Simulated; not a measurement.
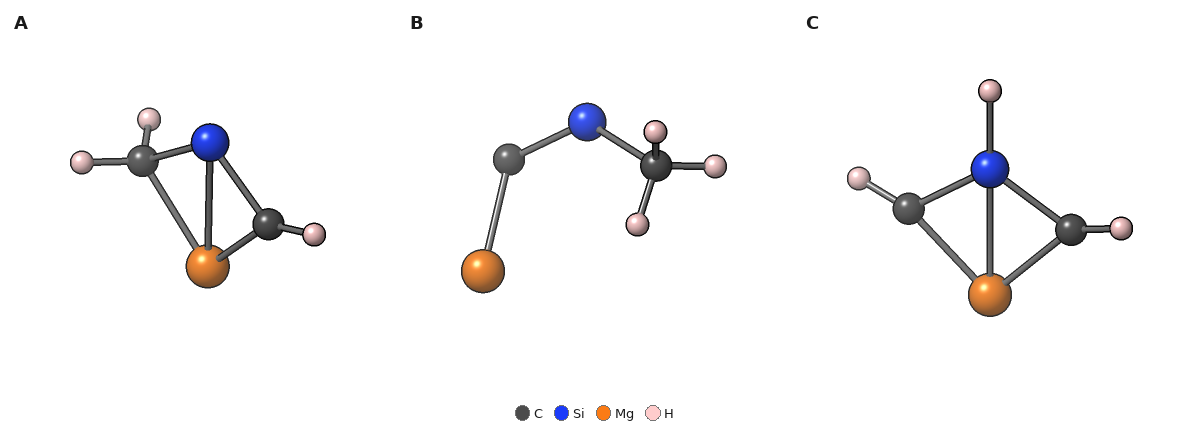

3 stationary structures of one formula. Charge −1, singlet. Geometries: PBE0-D4/def2-TZVPD. Electronic energies: RHF-CCSD(T) (frozen core)/def2-TZVPPD, without zero-point energy. No frequency run is at hand to confirm each as a minimum. Each is one conformer, not always the lowest.

**Rank them by energy, lowest first.**

A is lowest (Cs); B lies 1.482 eV above it (Cs), C lies 1.756 eV above it.

Cost: 3 timed runs behind this (CCSD(T)/def2-TZVPPD; inputs of 7 atoms) took 80 s to 2.1 min of wall time each, on 2 threads of Intel Xeon Platinum 8259CL. The hosts were shared, so the times are rough. The program was a development build.
